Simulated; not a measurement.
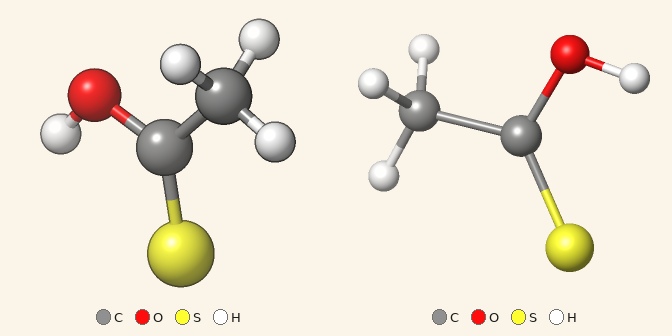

The same structure drawn twice, from different directions.

The geometry was computed by an optimisation with PBE-D4/def2-SVP. No frequency run is at hand to confirm it as a minimum.

Question: Give the formula.

Answer: C2H4OS, 8 atoms: 2 carbon, 4 hydrogen, 1 oxygen and 1 sulfur.

Question: Count the bonded pairs by element.

Answer: 3 C–H, 1 C–C, 1 C–O, 1 O–H, 1 C–S. Sticks follow a distance rule.

Cost: the calculation behind this (8 atoms in its input) took 11 s (wall time) on 2 threads of Arm Neoverse V2. The host was shared with other jobs. The program was a development build.
